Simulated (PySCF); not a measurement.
# C2H5GaO: NMR shifts at several levels of theory, part 2 of 2

PySCF 2.14.0. Atoms count from 0. Earlier steps stand in the parts before.

### 9 NMR shieldings: KT3/pcSseg-2

What the job is given:

```
{"job": {"kind": "nmr", "xc": "KT3", "basis": "pcSseg-2", "pop": false}, "charge": 0, "multiplicity": 1}
C     -1.398223    -0.341457     0.564172
C     -0.465008    -0.970308    -0.159803
O      0.840771    -0.677822    -0.216774
Ga     1.605503     0.957329    -0.236359
H     -1.157257     0.509395     1.208492
H     -2.433002    -0.685075     0.534287
H     -0.733084    -1.843120    -0.772192
H      3.144346     0.869159    -0.029254
H      0.653978     2.164818    -0.499088
```

Method: GIAO KT3/pcSseg-2 NMR shielding, non-relativistic, gas phase.

Standard output:

```text
coarse grid: 35320 points
cycle   1  E = -2089.1034324095  dE = -1.934e-01  |g| = 1.069e+00  |ddm| = 2.105e+00
cycle   2  E = -2087.1954236649  dE =  1.908e+00  |g| = 2.863e+00  |ddm| = 3.046e+00
cycle   3  E = -2089.2104621450  dE = -2.015e+00  |g| = 5.284e-01  |ddm| = 2.895e+00
cycle   4  E = -2089.2484906129  dE = -3.803e-02  |g| = 3.670e-01  |ddm| = 5.458e-01
cycle   5  E = -2089.2780024905  dE = -2.951e-02  |g| = 9.201e-02  |ddm| = 2.981e-01
cycle   6  E = -2089.2803662859  dE = -2.364e-03  |g| = 3.877e-02  |ddm| = 8.389e-02
cycle   7  E = -2089.2805855604  dE = -2.193e-04  |g| = 7.556e-03  |ddm| = 2.027e-02
cycle   8  E = -2089.2805945546  dE = -8.994e-06  |g| = 2.341e-03  |ddm| = 5.645e-03
final grid: 73776 points
cycle   9  E = -2089.2806302141  dE =  1.608e-06  |g| = 3.561e-03  |ddm| = 4.708e-03
cycle  10  E = -2089.2806252075  dE =  5.007e-06  |g| = 5.770e-03  |ddm| = 6.425e-03
cycle  11  E = -2089.2806328884  dE = -7.681e-06  |g| = 1.018e-03  |ddm| = 4.185e-03
cycle  12  E = -2089.2806331656  dE = -2.772e-07  |g| = 1.329e-04  |ddm| = 6.900e-04
cycle  13  E = -2089.2806331691  dE = -3.455e-09  |g| = 3.620e-05  |ddm| = 1.027e-04
cycle  14  E = -2089.2806331693  dE = -2.747e-10  |g| = 4.016e-06  |ddm| = 2.737e-05
converged SCF energy = -2089.2806331693

GIAO shielding tensors (ppm)
atom      isotropic    diamagn.    paramagn.     s11        s22        s33       span
  0 C       95.645     256.430    -160.785     13.876    123.395    149.665    135.789
  1 C       24.838     248.544    -223.705    -73.877     52.814     95.579    169.455
  2 O       85.104     387.387    -302.283    -70.859     81.752    244.417    315.276
  3 Ga    1392.582    2644.499   -1251.917   1221.138   1331.806   1624.801    403.663
  4 H       27.257      33.448      -6.191     24.417     26.473     30.881      6.464
  5 H       27.516      29.720      -2.205     25.934     26.168     30.444      4.510
  6 H       24.141      28.843      -4.702     21.377     24.616     26.429      5.052
  7 H       26.067      28.330      -2.262     20.451     20.870     36.881     16.430
  8 H       25.773      29.074      -3.301     20.341     21.368     35.609     15.268
```

Wall time 34 s (1 thread of Arm Neoverse V1, shared host); peak memory 0.79 GiB.

This run: δ C1 156.5, C0 85.7, O2 238.7, Ga3 326, H6 7.21, H7 5.43 ppm (means over like atoms).

### 10 NMR shieldings: B97-D/pcSseg-2

Same as in step 9 but for these lines:

```diff
@@ -1,2 +1,2 @@
-{"job": {"kind": "nmr", "xc": "KT3", "basis": "pcSseg-2", "pop": false}, "charge": 0, "multiplicity": 1}
+{"job": {"kind": "nmr", "xc": "B97-D", "basis": "pcSseg-2", "pop": false}, "charge": 0, "multiplicity": 1}
 C     -1.398223    -0.341457     0.564172
```

Method: GIAO B97-D/pcSseg-2 NMR shielding, non-relativistic, gas phase.

Standard output:

```text
coarse grid: 35320 points
cycle   1  E = -2080.0454015958  dE = -1.953e-01  |g| = 1.279e+00  |ddm| = 2.103e+00
cycle   2  E = -2078.0613912787  dE =  1.984e+00  |g| = 3.144e+00  |ddm| = 2.846e+00
cycle   3  E = -2080.1245886338  dE = -2.063e+00  |g| = 7.191e-01  |ddm| = 2.739e+00
cycle   4  E = -2080.2175528967  dE = -9.296e-02  |g| = 3.188e-01  |ddm| = 5.681e-01
cycle   5  E = -2080.2333677388  dE = -1.581e-02  |g| = 1.553e-01  |ddm| = 3.210e-01
cycle   6  E = -2080.2401344221  dE = -6.767e-03  |g| = 4.934e-02  |ddm| = 1.269e-01
cycle   7  E = -2080.2405392588  dE = -4.048e-04  |g| = 1.177e-02  |ddm| = 2.981e-02
cycle   8  E = -2080.2405612648  dE = -2.201e-05  |g| = 4.593e-03  |ddm| = 8.260e-03
cycle   9  E = -2080.2405665163  dE = -5.252e-06  |g| = 5.708e-04  |ddm| = 3.586e-03
final grid: 73776 points
cycle  10  E = -2080.2406132629  dE = -8.329e-08  |g| = 1.085e-03  |ddm| = 2.817e-03
cycle  11  E = -2080.2406124737  dE =  7.892e-07  |g| = 2.323e-03  |ddm| = 1.684e-03
cycle  12  E = -2080.2406134646  dE = -9.908e-07  |g| = 4.162e-04  |ddm| = 1.248e-03
cycle  13  E = -2080.2406135045  dE = -3.990e-08  |g| = 8.870e-05  |ddm| = 3.245e-04
cycle  14  E = -2080.2406135063  dE = -1.782e-09  |g| = 2.612e-05  |ddm| = 6.657e-05
cycle  15  E = -2080.2406135065  dE = -1.828e-10  |g| = 6.011e-06  |ddm| = 2.271e-05
converged SCF energy = -2080.2406135065

GIAO shielding tensors (ppm)
atom      isotropic    diamagn.    paramagn.     s11        s22        s33       span
  0 C       89.328     256.090    -166.762      4.305    116.833    146.847    142.542
  1 C       17.307     248.455    -231.149    -86.030     45.281     92.669    178.699
  2 O       75.165     388.195    -313.030    -91.974     74.151    243.319    335.293
  3 Ga    1323.202    2642.280   -1319.078   1134.135   1277.937   1557.534    423.399
  4 H       27.220      32.904      -5.684     24.378     26.432     30.850      6.472
  5 H       27.470      30.238      -2.768     25.986     26.253     30.173      4.187
  6 H       24.124      29.431      -5.306     21.406     24.397     26.570      5.164
  7 H       25.793      27.991      -2.198     20.148     20.613     36.617     16.469
  8 H       25.487      28.594      -3.107     20.034     21.091     35.336     15.302
```

Wall time 35 s (1 thread of Arm Neoverse V1, shared host); peak memory 0.78 GiB.

In short: δ C1 161.7, C0 89.7, O2 250.0, Ga3 357, H6 7.27, H7 5.76 ppm (means over like atoms).

### 11 NMR shieldings: B3LYP/pcSseg-2

Same as in step 10 but for these lines:

```diff
@@ -1,2 +1,2 @@
-{"job": {"kind": "nmr", "xc": "B97-D", "basis": "pcSseg-2", "pop": false}, "charge": 0, "multiplicity": 1}
+{"job": {"kind": "nmr", "xc": "B3LYP", "basis": "pcSseg-2", "pop": false}, "charge": 0, "multiplicity": 1}
 C     -1.398223    -0.341457     0.564172
```

Level: GIAO B3LYP/pcSseg-2 NMR shielding, non-relativistic, gas phase.

Standard output:

```text
coarse grid: 35320 points
cycle   1  E = -2079.2598664925  dE = -1.811e-01  |g| = 1.405e+00  |ddm| = 2.074e+00
cycle   2  E = -2078.4370728511  dE =  8.228e-01  |g| = 2.594e+00  |ddm| = 1.738e+00
cycle   3  E = -2079.3882404310  dE = -9.512e-01  |g| = 5.438e-01  |ddm| = 1.539e+00
cycle   4  E = -2079.4419361455  dE = -5.370e-02  |g| = 1.695e-01  |ddm| = 3.500e-01
cycle   5  E = -2079.4461815054  dE = -4.245e-03  |g| = 5.089e-02  |ddm| = 1.259e-01
cycle   6  E = -2079.4468048874  dE = -6.234e-04  |g| = 1.907e-02  |ddm| = 4.135e-02
cycle   7  E = -2079.4468718499  dE = -6.696e-05  |g| = 3.446e-03  |ddm| = 1.099e-02
cycle   8  E = -2079.4468737955  dE = -1.946e-06  |g| = 1.171e-03  |ddm| = 2.481e-03
final grid: 73776 points
cycle   9  E = -2079.4468879859  dE =  2.048e-07  |g| = 1.559e-03  |ddm| = 2.403e-03
cycle  10  E = -2079.4468873179  dE =  6.679e-07  |g| = 2.269e-03  |ddm| = 2.502e-03
cycle  11  E = -2079.4468885282  dE = -1.210e-06  |g| = 4.375e-04  |ddm| = 1.583e-03
cycle  12  E = -2079.4468885712  dE = -4.300e-08  |g| = 3.794e-05  |ddm| = 2.452e-04
cycle  13  E = -2079.4468885714  dE = -2.492e-10  |g| = 8.458e-06  |ddm| = 2.387e-05
converged SCF energy = -2079.4468885714

GIAO shielding tensors (ppm)
atom      isotropic    diamagn.    paramagn.     s11        s22        s33       span
  0 C       85.197     254.531    -169.334     -8.307    116.917    146.982    155.289
  1 C       10.613     246.304    -235.691   -102.557     40.327     94.070    196.627
  2 O       85.797     388.235    -302.438    -78.166     81.510    254.046    332.212
  3 Ga    1336.430    2639.278   -1302.848   1136.985   1291.074   1581.233    444.248
  4 H       27.180      32.778      -5.598     24.264     26.285     30.991      6.727
  5 H       27.413      30.397      -2.984     25.910     26.160     30.169      4.259
  6 H       24.153      29.590      -5.437     21.368     24.233     26.857      5.489
  7 H       25.913      27.904      -1.992     20.247     20.633     36.857     16.610
  8 H       25.635      28.352      -2.717     20.187     21.175     35.542     15.356
```

Run time: 27 s. Hardware: 1 thread of Arm Neoverse V1, shared host; peak memory 1 GiB.

In short: δ C1 168.6, C0 94.0, O2 240.1, Ga3 358, H6 7.24, H7 5.62 ppm (means over like atoms).

### 12 Comparing the runs: NMR shifts

Shifts (ppm) of some atoms, chosen among heavy atoms and hydrogens apart, means over like atoms, with basis size and wall time:

```csv
run,C1,C0,H6,H7,H4,O2,Ga3,functions,time
HF/pcSseg-2,166.5,93.4,6.97,4.86,4.11,139.0,256,241,16 s
LDA/pcSseg-2,172.4,97.5,7.45,6.25,4.37,289.1,456,241,31 s
PBE/pcSseg-2,166.5,92.9,7.36,5.86,4.25,266.4,385,241,36 s
BLYP/pcSseg-2,167.2,91.9,7.34,5.85,4.21,272.5,379,241,35 s
BP86/pcSseg-2,166.1,92.9,7.34,5.93,4.24,265.2,384,241,35 s
OPBE/pcSseg-2,159.9,90.6,7.27,5.52,4.18,231.9,330,241,34 s
KT2/pcSseg-2,159.0,86.7,7.30,5.80,4.17,259.1,374,241,34 s
KT3/pcSseg-2,156.5,85.7,7.21,5.43,4.10,238.7,326,241,34 s
B97-D/pcSseg-2,161.7,89.7,7.27,5.76,4.18,250.0,357,241,35 s
B3LYP/pcSseg-2,168.6,94.0,7.24,5.62,4.21,240.1,358,241,27 s
```

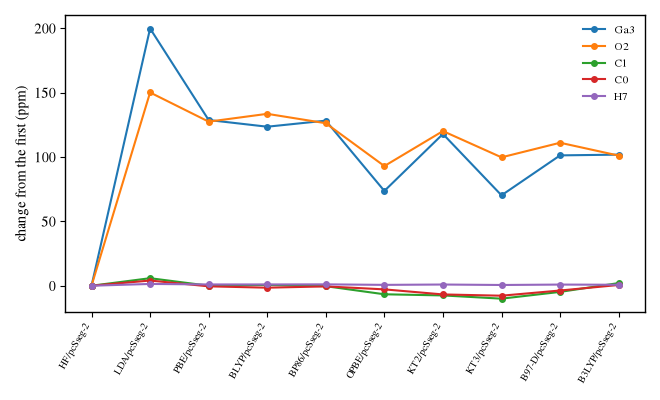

How five of the tabulated atoms move from run to run.

### 13 Summary of results

The summary covers parts 1 to 2.

| quantity | value |
| --- | --- |
| ¹³C shifts against TMS (HF/pcSseg-2) | 166.5, 93.4 ppm |
| ¹H shifts against TMS (HF/pcSseg-2, means over atoms taken as alike) | 6.97, 4.86, 4.11, 4.04 ppm |
| ¹⁷O shifts against H2O (HF/pcSseg-2) | 139.0 ppm |
| ⁷¹Ga shifts against GaH4- (HF/pcSseg-2) | 256 ppm |
| range of the shift of Ga3 | 256 to 456 ppm |

**Reading.** Single values in the summary come from the first sound run of each kind (HF/pcSseg-2), which need not be the best level. C1 (alkene carbon bearing oxygen) lies farthest downfield among carbon, at 166.5 ppm; an sp2 carbon further deshielded by the attached heteroatom. H6 (hydrogen on an alkene carbon bearing oxygen) lies farthest downfield among hydrogen, at 6.97 ppm; olefinic region. At HF/pcSseg-2: Shielding is most anisotropic at Ga3 (span 426 ppm, paramagnetic term -1064 ppm). In ppm, Ga3 moves most: its shift spreads over 200 ppm, from 256 (HF/pcSseg-2) to 456 (LDA/pcSseg-2). Spin-orbit coupling is left out, which matters for shieldings and couplings at and beside the heavy atoms.
